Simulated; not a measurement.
# Stack of 1T-SiS2 under 2H-MoSe2, shifted by two thirds of the diagonal in a perpendicular field, part 2 of 3

What dipole does a perpendicular field induce in the stack of 1T-SiS2 under 2H-MoSe2, shifted by two thirds of the diagonal, and does the gap follow? A positive field points along +c.

Plane-wave DFT, PBE-D3(BJ), built-in PAW (the session's first sound run).

So far. Step 2 (Relaxing the slab): The lattice constant a goes from 3.310 to 3.277 Å.

**3. Single point, field 0**

A sawtooth potential applies the field, turning back in the middle of the vacuum. With the dipole correction the typed value is the field outside the slab. The induced dipole is small, so the SCF threshold is tight.

The cell differs from the one that the last finished run ended in (c 40.540 → 27.144 Å).

File input.yaml:

```yaml
crystal:
  lattice:
    - [3.2769012178, 0.0, 0.0]
    - [-1.6384506089, 2.8378797003, 0.0]
    - [0.0, 0.0, 27.1436075069]
  atoms:
    - { symbol: S, position: [0.6666666667, 0.3333333333, 0.3315697811] }
    - { symbol: Si, position: [0.0, 0.0, 0.380266092] }
    - { symbol: S, position: [0.3333333333, 0.6666666667, 0.4289479461] }
    - { symbol: Se, position: [0.0, 0.0, 0.5449620068] }
    - { symbol: Mo, position: [0.6666666667, 0.3333333333, 0.6066393046] }
    - { symbol: Se, position: [0.0, 0.0, 0.6684302189] }
kpoints:
  mp_grid: { grid: [18, 18, 1] }
  band_path:
    path: [[0, 0, 0], [0.5, 0, 0], [0.33333333, 0.33333333, 0], [0, 0, 0]]
    npoints: 16
hamiltonian:
  xc: pbe
  dispersion: d3bj
scf:
  occupations: { method: fermi_dirac, width: 0.02585 }
  convergence: { dr2_threshold: 1.0e-10 }
efield:
  axis: 3
  dipole_correction: true
  ramp_position: 0.97
  ramp_width: 0.06
  amplitude: 0
output:
  dos: { projected: true, e_range: [-6, 5] }
  bader: true
  write_potential: true
  write_density: true
  volumetric_format: npy
  elf: true
```

On the command line:

```console
dft run input.yaml --threads 4 --pin off --max-ram 6144MiB --backend cpu --events-out ev --progress --plain --runs-dir out
```

Numbers of over 12 decimals in the logs are rounded to 6 here.

What it wrote:

```text
[...]
Crystal: 6 atoms, lattice volume = 252.421 Å³
Basis set: ecut = 420 eV, 5023 PW (Γ)
Bands: 38, of which v1, the nominal top of the filled ones, is band 31 counted from 1 (30 counted from 0)
Symmetry: 6 space group operations
[...]
k-points: 37 of 324 (time reversal used)
[...]
SCF iter   1: F=—  HF=-18339.856878 eV  |F-HF|=—  |Δ(HF+E_count)|=         —  Δρ=2.99e-3  dr2=1.04e-1  ethr=1.77e-3  p=0.026 e·Å  D=1.84e-2 V/Å  ΔV_dip=-0.50 eV  dr2_dipole=1.57e-2  V_vac-E_F(+/−)=4.74/5.23 eV  ⟨swp⟩=11.0  Hψ=7617  notcnv=0  defer=1
efield: sawtooth ramp at fractional position 0.9700 (set: `efield.ramp_position`, or a place that a band, a saddle search or an elastic batch's reference lends), width 0.0600; the density the first Hamiltonian is built on has a dipole p = 0.026 e·Å; the dipole correction subtracts the counter field D = 1.84e-2 V/Å, which shifts the + side's vacuum level by -0.50 eV against the − side's; the planar-averaged density in the ramp window peaks in size at 2.1e-5 e/Å³
[...]
SCF iter   2: F=—  HF=-18339.856803 eV  |F-HF|=—  |Δ(HF+E_count)|=   7.49e-5  Δρ=2.53e-3  dr2=9.36e-2  ethr=1.68e-4  p=-0.009 e·Å  D=-6.53e-3 V/Å  ΔV_dip=0.18 eV  dr2_dipole=1.08e-2  V_vac-E_F(+/−)=5.29/5.11 eV  ⟨swp⟩=3.0  Hψ=2256  notcnv=0  defer=94
[...]
SCF iter  13: F=-18339.849290 eV  HF=-18339.849290 eV  |F-HF|=3.64e-11  |Δ(HF+E_count)|=  2.18e-11  Δρ=6.79e-8  dr2=2.14e-11  ethr=1.00e-12  p=-0.005 e·Å  D=-3.88e-3 V/Å  ΔV_dip=0.11 eV  dr2_dipole=5.54e-12  V_vac-E_F(+/−)=5.21/5.10 eV  ⟨swp⟩=9.6  Hψ=4364  notcnv=0
SCF 1 converged in 13 iterations: F = -18339.849290 eV  dr2 = 2.14e-11
[...]
NSCF: frozen V_eff on 49 k-points
efield: sawtooth ramp at fractional position 0.9700 (kept from the solve that this one continues, or follows in the run), width 0.0600; the density the first Hamiltonian is built on has a dipole p = -0.005 e·Å; the dipole correction subtracts the counter field D = -3.88e-3 V/Å, which shifts the + side's vacuum level by +0.11 eV against the − side's; the planar-averaged density in the ramp window peaks in size at 1.4e-5 e/Å³
WARN: The output density's exchange-correlation potential varies sharply where the density is thin. Do not read a vacuum level from v_tot or v_xc, or from such a field of the output density. On a cell that repeats whose density bears no net charge and no dipole along the vacuum's axis use v_es (v_loc + v_h of the components); under efield.dipole_correction with no amplitude use v_es + v_field, which holds any externa [...]
SCF converged after 13 iterations
Free energy (F): -18339.849290 eV
[...]
Internal energy: -18339.849000 eV  (E = F + TS)
E sigma→0 (E₀):  -18339.849145 eV
Entropy (-TS):   -0.000290 eV (-0.048 meV/atom)
Fermi energy:    1.709772 eV
Dipole field:    D = -0.003882 V/Å  (p = -0.005415 e·Å, saw-weighted, corrected)
Work function:   Φ+ = 5.2092 eV   Φ− = 5.1039 eV
Levels:          The Fermi level and band energies are counted from a zero that moves with the ramp; work functions are not
[...]
--- Band table (eV; the first three rows and the last of 37) ---
  k-point 0: bands = [... 27 lower, 0.0759, 0.5423, 0.5423, 1.3865, 4.4834, 4.5682, 4.5682, 4.7939, ... 3 higher]
  k-point 1: bands = [... 27 lower, 0.2445, 0.4686, 0.6504, 1.3773, 4.4204, 4.5441, 4.6350, 4.6842, ... 3 higher]
  k-point 2: bands = [... 27 lower, 0.2677, 0.3746, 0.7511, 1.3211, 4.1334, 4.1654, 4.5411, 4.5677, ... 3 higher]
  k-point 36: bands = [... 27 lower, -0.7444, -0.6970, -0.5979, 1.6483, 3.2095, 3.5134, 4.1764, 4.8036, ... 3 higher]
--- Bader charges: 6 sites ---
  site symbol  charge [e]  shift [e]
     0      S     -1.1944     0.0115
     1     Si      2.3877     0.0230
     2      S     -1.1952     0.0115
     3     Se     -0.4828     0.0005
     4     Mo      0.9698     0.0011
     5     Se     -0.4851     0.0005
  estimated error of the sums over rays = 8.2e-4 e
```

Run time: 46 s. Hardware: 4 threads of Arm Neoverse N1, shared host; peak memory 0.79 GiB; 3 min of CPU time.

Reading the cycles: dr2 is the Hartree energy of the density residual (eV), the measure of convergence; HF is the Harris–Foulkes estimate of the energy, which meets the free energy F at convergence.

Numbers from this step:

| Quantity | Value |
| --- | --- |
| energy at zero smearing | -18339.8491 eV |
| dipole along the normal | -0.005415 e·Å |
| gap along the path | 0.1286 eV |
| smallest direct gap along the path | 0.7151 eV |
| step between the vacuum levels | 0.1054 eV |
| ionisation energy, upper face | 5.271 eV |
| electron affinity, upper face | 5.142 eV |
| ionisation energy, lower face | 5.165 eV |
| gap, the smaller of path and mesh | 0.1286 eV |

Running mean over a fixed 2.7 Å (it still follows the layers) of the planar mean; the ramp of the sawtooth is left out. Table of electron's electrostatic potential energy less the Fermi level by z:

```csv
z (Å),electron's electrostatic potential energy less the Fermi level (eV)
4,5.10
6,5.07
8,-0.0290
10,-9.21
12,-3.38
14,-0.371
16,-9.44
18,-4.87
20,3.81
22,5.21
24,5.21
```

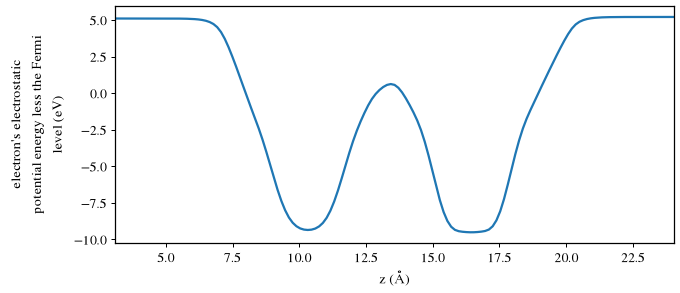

Electron's electrostatic potential energy less the Fermi level against z.

The density of states has structure finer than the step of the table below, so its rows give means over 0.25 eV, whole bins alone (the curve runs from -6 to 2.05 eV). Peaks (eV: height): -3.880: 11.5, -2.830: 7.07, -2.530: 6.67, -2.310: 8.64, -1.890: 8.69, -1.700: 9.35, 1.910: 14.8.

Density of states against energy, zero at the Fermi level of the run, which the smearing sets inside the gap; means over each step:

```csv
energy (eV),density of states (states/eV a cell)
-5.75,1.85
-5.50,2.33
-5.25,4.12
-5.00,4.74
-4.75,3.92
-4.50,2.87
-4.25,2.83
-4.00,4.97
-3.75,5.83
-3.50,2.19
-3.25,4.17
-3.00,4.55
-2.75,4.86
-2.50,4.62
-2.25,5.94
-2.00,6.64
-1.75,6.57
-1.50,3.77
-1.25,2.60
-1.00,2.87
-0.75,3.18
-0.50,2.80
-0.25,1.30
0.00,0.132
0.25,0.419
0.50,0.456
0.75,0.510
1.00,0.578
1.25,0.694
1.50,2.07
1.75,5.06
```

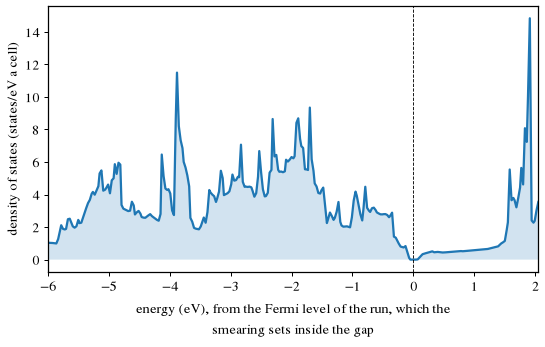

Density of states, plotted against energy.

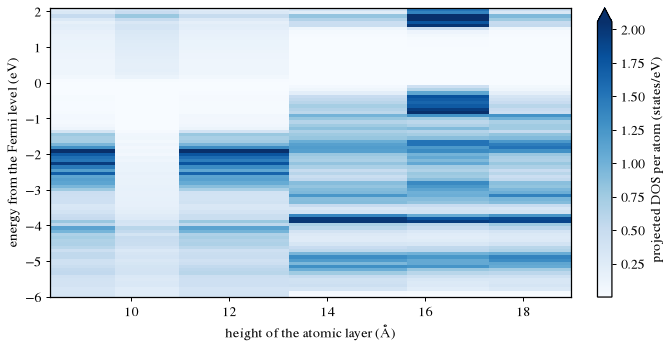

Projected DOS per atom over height of the atomic layer and energy from the Fermi level. Layers: S Si S Se Mo Se from below.

The electronic bands at the labelled points (eV, zero at the Fermi level of the run, which the smearing sets inside the gap):

```csv
point,band 28,band 29,band 30,band 31,band 32,band 33,band 34,band 35
Γ,-1.63,-1.17,-1.17,-0.32,2.77,2.86,2.86,3.08
M,-1.95,-1.91,-0.81,-0.67,0.07,1.91,2.30,3.30
K,-2.45,-2.41,-2.31,-0.06,1.50,1.80,2.47,3.09
Γ,-1.63,-1.17,-1.17,-0.32,2.77,2.86,2.86,3.08
```

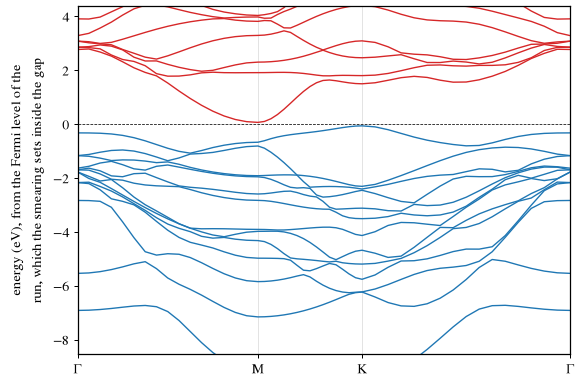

Electronic bands along the path; lines of filled and empty bands in two colours.

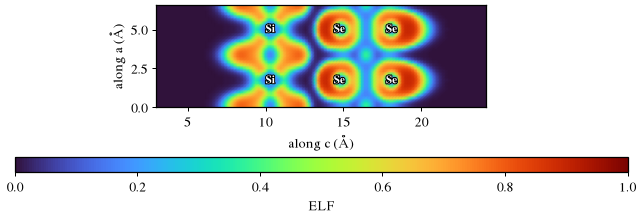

ELF in the ca plane at fractional y = 1.000, with atoms of Si and Se within 0.2 Å of it. It is the smooth field of the valence electrons, not physical close to the nuclei. The map starts off the cell's origin, so that atoms lie inside it. The far vacuum is left out of the map.

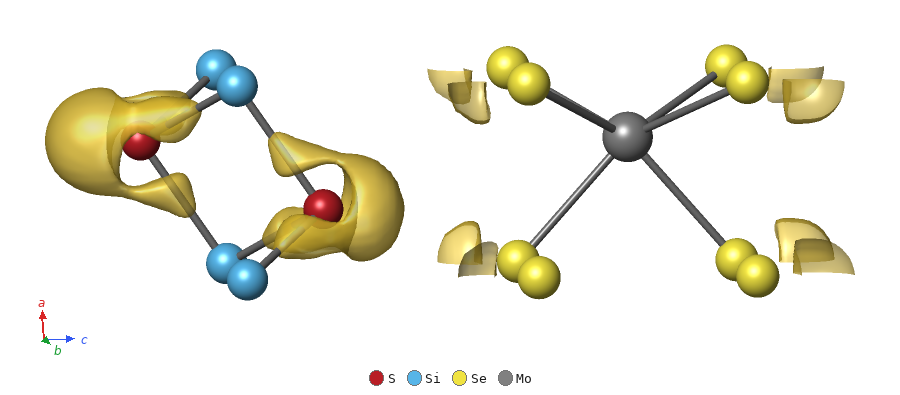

Surface of ELF = 0.85. Bonds to atoms that aren't drawn are left out.

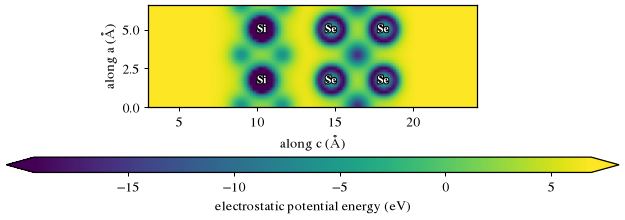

Electrostatic potential energy in the ca plane at fractional y = 1.000, with atoms of Si and Se within 0.2 Å of it. With pseudopotentials it is smooth inside the atoms' cores, unlike the true potential. The map starts off the cell's origin, so that atoms lie inside it. The far vacuum is left out of the map.

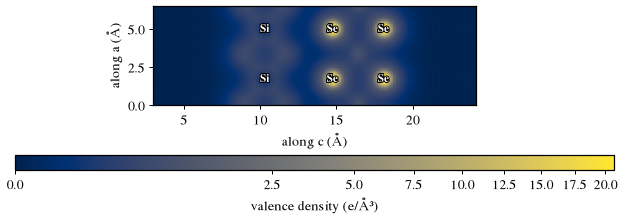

Valence density in the ca plane at fractional y = 1.000, with atoms of Si and Se within 0.2 Å of it. It is the smooth field of the valence electrons, not physical close to the nuclei. The map starts off the cell's origin, so that atoms lie inside it. The colour scale is stretched toward low values. The far vacuum is left out of the map.

The gap is 0.13 eV, with the valence edge 5.27 eV and the conduction edge 5.14 eV under the upper vacuum level.

**4. Single point, field 0.03 V/Å**

Changes to input.yaml since step 3:

```diff
@@ -28,6 +28,4 @@
   ramp_width: 0.06
-  amplitude: 0
+  amplitude: 0.03
 output:
-  dos: { projected: true, e_range: [-6, 5] }
-  bader: true
   write_potential: true
@@ -35,2 +33 @@
   volumetric_format: npy
-  elf: true
```

What it wrote:

```text
[...]
Crystal: 6 atoms, lattice volume = 252.421 Å³
Basis set: ecut = 420 eV, 5023 PW (Γ)
Bands: 38, of which v1, the nominal top of the filled ones, is band 31 counted from 1 (30 counted from 0)
Symmetry: 6 space group operations
[...]
k-points: 37 of 324 (time reversal used)
[...]
k-point 0: bands = [... 27 lower, 0.0834, 0.5531, 0.5531, 1.3965, 4.4729, 4.5790, 4.5790, 4.8050, ... 3 higher]
  k-point 1: bands = [... 27 lower, 0.2354, 0.4793, 0.6615, 1.3872, 4.4302, 4.5494, 4.6457, 4.6812, ... 3 higher]
  k-point 2: bands = [... 27 lower, 0.2780, 0.3660, 0.7627, 1.3309, 4.1460, 4.1747, 4.5519, 4.5591, ... 3 higher]
  k-point 36: bands = [... 27 lower, -0.7518, -0.7080, -0.5864, 1.6589, 3.2202, 3.5048, 4.1874, 4.8137, ... 3 higher]
[key lines of the parts left out:]
SCF converged after 16 iterations
Free energy (F): -18339.849372 eV
Fermi energy:    1.710542 eV
Dipole field:    D = 0.007837 V/Å  (p = 0.010932 e·Å, saw-weighted, corrected)
```

It took 33 s on 4 threads; peak memory 0.77 GiB; 2.1 min of CPU time.

The dipole is 0.0109 e·Å, 0.0163 e·Å from its value without field, and the gap 0.109 eV.

**5. Atoms held, field -0.03 V/Å**

Changes to input.yaml since step 4:

```diff
@@ -28,3 +28,3 @@
   ramp_width: 0.06
-  amplitude: 0.03
+  amplitude: -0.03
 output:
```

What it wrote:

```text
[...]
Crystal: 6 atoms, lattice volume = 252.421 Å³
Basis set: ecut = 420 eV, 5023 PW (Γ)
Bands: 38, of which v1, the nominal top of the filled ones, is band 31 counted from 1 (30 counted from 0)
Symmetry: 6 space group operations
[...]
k-points: 37 of 324 (time reversal used)
[...]
k-point 0: bands = [... 27 lower, 0.0680, 0.5303, 0.5303, 1.3756, 4.4949, 4.5561, 4.5561, 4.7817, ... 3 higher]
  k-point 1: bands = [... 27 lower, 0.2547, 0.4567, 0.6382, 1.3665, 4.4093, 4.5370, 4.6230, 4.6889, ... 3 higher]
  k-point 2: bands = [... 27 lower, 0.2561, 0.3845, 0.7385, 1.3104, 4.1193, 4.1552, 4.5290, 4.5774, ... 3 higher]
  k-point 36: bands = [... 27 lower, -0.7360, -0.6850, -0.6105, 1.6365, 3.1976, 3.5229, 4.1642, 4.7924, ... 3 higher]
[key lines of the parts left out:]
SCF converged after 15 iterations
Free energy (F): -18339.849696 eV
Fermi energy:    1.708912 eV
Dipole field:    D = -0.015513 V/Å  (p = -0.021640 e·Å, saw-weighted, corrected)
```

Run time: 32 s. Hardware: 4 threads; peak memory 0.77 GiB; 2.1 min of CPU time.

The dipole is -0.0216 e·Å, -0.0162 e·Å from its value without field, and the gap 0.150 eV.

**6. Single point, field 0.15 V/Å**

Changes to input.yaml since step 5:

```diff
@@ -28,3 +28,3 @@
   ramp_width: 0.06
-  amplitude: -0.03
+  amplitude: 0.15
 output:
```

What it wrote:

```text
[...]
Crystal: 6 atoms, lattice volume = 252.421 Å³
Basis set: ecut = 420 eV, 5023 PW (Γ)
Bands: 38, of which v1, the nominal top of the filled ones, is band 31 counted from 1 (30 counted from 0)
Symmetry: 6 space group operations
[...]
k-points: 37 of 324 (time reversal used)
[...]
k-point 0: bands = [... 27 lower, 0.1094, 0.5864, 0.5864, 1.4284, 4.4382, 4.6127, 4.6127, 4.8397, ... 3 higher]
  k-point 1: bands = [... 27 lower, 0.2080, 0.5126, 0.6965, 1.4187, 4.4573, 4.5582, 4.6786, 4.6816, ... 3 higher]
  k-point 2: bands = [... 27 lower, 0.3061, 0.3438, 0.7999, 1.3618, 4.1847, 4.2049, 4.5334, 4.5857, ... 3 higher]
  k-point 36: bands = [... 27 lower, -0.7746, -0.7432, -0.5495, 1.6911, 3.2529, 3.4775, 4.2225, 4.8452, ... 3 higher]
[key lines of the parts left out:]
SCF converged after 15 iterations
Free energy (F): -18339.854653 eV
Fermi energy:    1.712931 eV
Dipole field:    D = 0.055422 V/Å  (p = 0.077312 e·Å, saw-weighted, corrected)
```

It took 33 s on 4 threads; peak memory 0.77 GiB.

The dipole is 0.0773 e·Å, 0.0827 e·Å from its value without field, and the gap 0.049 eV.

**7. Atoms held, field 0.25 V/Å**

Changes to input.yaml since step 6:

```diff
@@ -28,3 +28,3 @@
   ramp_width: 0.06
-  amplitude: 0.15
+  amplitude: 0.25
 output:
```

What it wrote:

```text
[...]
Crystal: 6 atoms, lattice volume = 252.421 Å³
Basis set: ecut = 420 eV, 5023 PW (Γ)
Bands: 38, of which v1, the nominal top of the filled ones, is band 31 counted from 1 (30 counted from 0)
Symmetry: 6 space group operations
[...]
k-points: 37 of 324 (time reversal used)
[...]
k-point 0: bands = [... 27 lower, 0.1276, 0.6066, 0.6066, 1.4488, 4.4130, 4.6333, 4.6333, 4.8614, ... 3 higher]
  k-point 1: bands = [... 27 lower, 0.1914, 0.5328, 0.7185, 1.4388, 4.4686, 4.5585, 4.6896, 4.6985, ... 3 higher]
  k-point 2: bands = [... 27 lower, 0.3094, 0.3440, 0.8239, 1.3814, 4.2053, 4.2269, 4.5180, 4.6063, ... 3 higher]
  k-point 36: bands = [... 27 lower, -0.7887, -0.7666, -0.5255, 1.7103, 3.2725, 3.4597, 4.2448, 4.8645, ... 3 higher]
[key lines of the parts left out:]
SCF converged after 17 iterations
Free energy (F): -18339.865183 eV
Fermi energy:    1.714393 eV
Dipole field:    D = 0.095600 V/Å  (p = 0.133359 e·Å, saw-weighted, corrected)
```

The job ended after 34 s (4 threads; peak memory 0.78 GiB; 2.2 min of CPU time).

The dipole is 0.133 e·Å, 0.139 e·Å from its value without field.

**8. Single point, field -0.25 V/Å**

Changes to input.yaml since step 7:

```diff
@@ -28,4 +28,6 @@
   ramp_width: 0.06
-  amplitude: 0.25
+  amplitude: -0.25
 output:
+  dos: { projected: true, e_range: [-6, 5] }
+  bader: true
   write_potential: true
@@ -33 +35,2 @@
   volumetric_format: npy
+  elf: true
```

What it wrote:

```text
[...]
Crystal: 6 atoms, lattice volume = 252.421 Å³
Basis set: ecut = 420 eV, 5023 PW (Γ)
Bands: 38, of which v1, the nominal top of the filled ones, is band 31 counted from 1 (30 counted from 0)
Symmetry: 6 space group operations
[...]
k-points: 37 of 324 (time reversal used)
[...]
k-point 36: bands = [... 27 lower, -0.7255, -0.6566, -0.5745, 1.5244, 3.0849, 3.6085, 4.0516, 4.6886, ... 3 higher]
--- Bader charges: 6 sites ---
  site symbol  charge [e]  shift [e]
     0      S     -1.1850     0.0115
     1     Si      2.3886     0.0230
     2      S     -1.2001     0.0115
     3     Se     -0.4755     0.0005
     4     Mo      0.9695     0.0011
     5     Se     -0.4976     0.0005
  estimated error of the sums over rays = 8.8e-4 e
[key lines of the parts left out:]
SCF converged after 16 iterations
Free energy (F): -18339.867322 eV
Fermi energy:    1.700210 eV
Dipole field:    D = -0.099036 V/Å  (p = -0.138152 e·Å, saw-weighted, corrected)
```

It took 51 s on 4 threads; peak memory 0.78 GiB.

The dipole is -0.138 e·Å, -0.133 e·Å from its value without field, and the gap 0.357 eV.

(Continued in part 3 of 3.)

[Logs are printed without paths, hosts, clocks, repeated set-up lines and the standing remarks that a program may print on its own settings, such as how far it seeks lower states.]

[Hosts, paths, dates, database ids (printed as entryN), source tags and the programs' standing remarks are cut or masked in the printed files.]

[Maps of the electrostatic potential energy from the program leave out the sawtooth potential of an applied field or a dipole correction, so their vacuum need not be flat; planar profiles and work functions include it.]
